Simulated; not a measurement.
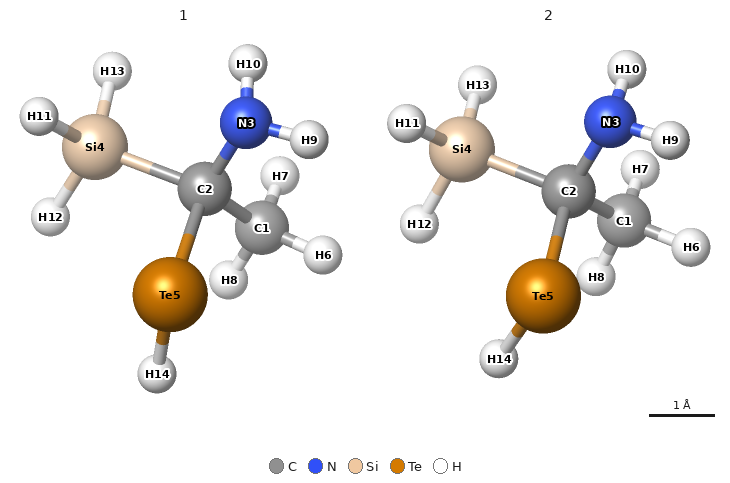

Two geometries of C$_{2}$H$_{9}$NSiTe, drawn at one scale. One is the start of a relaxation, the other its converged end. A ball-and-stick model, seen face on.

These are results of RKS BLYP-D4/def2-SVP, not measurements. Set-up: no spin polarisation; force threshold 0.015 eV/Å; at most 40 steps.

Question: Which one is relaxed?

Answer: Structure 1 is the relaxed one. The run was meant to prepare an end point of a later path (torsion) calculation, from a guessed geometry; whether the relaxed structure still is that end point isn't judged here. The largest move after the best rigid fit is that of H14, 0.47 Å. By element the largest moves are H 0.47 Å, Te 0.14 Å, C 0.13 Å, Si 0.08 Å, N 0.05 Å. Among the contacts that change: C2–Te5 2.166 → 2.291 Å, Si4–H13 1.420 → 1.512 Å, Si4–H11 1.403 → 1.494 Å, C1–H6 1.181 → 1.110 Å. Among the angles between lasting bonds that change: H11–Si4–H13 114.8° → 108.5°, N3–C2–Te5 108.2° → 102.8°, C2–C1–H7 114.4° → 109.3°. The energy falls by 60.4 kJ/mol in 7 accepted moves (8 points after the start). The largest force component goes from 2.5 to 0.012 eV/Å. The line search rejected the trial step at point 3 of the run, counted from 0.

Cost: the BLYP-D4/def2-SVP relaxation behind this (14 atoms in its input) needed 58 s of wall time on 2 threads of Arm Neoverse N1, with a peak memory of 0.18 GiB. Command: `dft run input.yaml --threads 2 --pin off --max-ram 3072MiB --backend cpu --events-out ev --progress --plain --runs-dir out`. The host was shared with other jobs. The program was a development build.
